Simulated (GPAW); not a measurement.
# Zr chain with a B atom on top of one atom: one junction, four ways to compute it

The conductance of a Zr chain with a B atom on top of one atom at zero bias, for electrons of each energy, on one geometry (GPAW), by PBE and DZP basis; PBE and SZP basis; PBE and SZ basis; RPBE and DZP basis. SZ, SZP and DZP are atomic-orbital bases of growing size. The atoms stand where they were built, without relaxation. Both spins are treated alike.

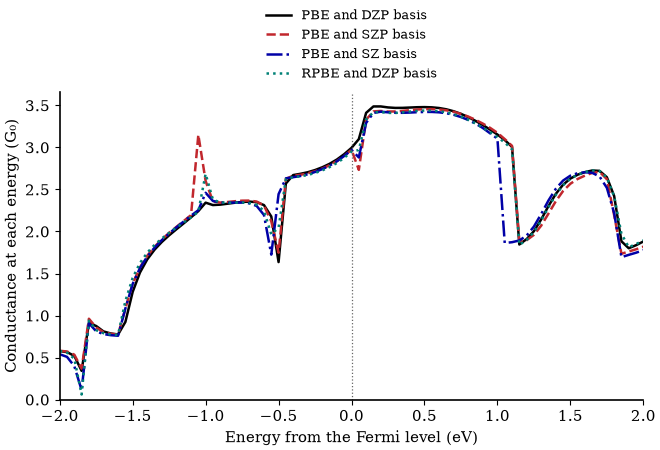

```
               run  conductance at the Fermi level (G₀ = 2e²/h)
 PBE and DZP basis                                         2.99
 PBE and SZP basis                                         2.97
  PBE and SZ basis                                         2.97
RPBE and DZP basis                                         2.95
```

At the Fermi level the conductances lie within 2 % of each other. The largest difference from the first one anywhere in the window is 1.2 G₀. Peaks and dips narrower than the step between energies can be missed or misdrawn.

Measured cost of this study's runs, whether or not they are used above (GPAW, transmission, Zr13B, 14 atoms, k-mesh 1×1×3, transverse mesh 1×1), all on 1 thread of Arm Neoverse V1, shared host:

| level | basis | wall time |
| --- | --- | --- |
| PBE, LCAO | dzp | 2.9 min |
| PBE, LCAO | szp(dzp) | 1.7 min |
| PBE, LCAO | sz(dzp) | 75 s |
| RPBE, LCAO | dzp | 2.8 min |
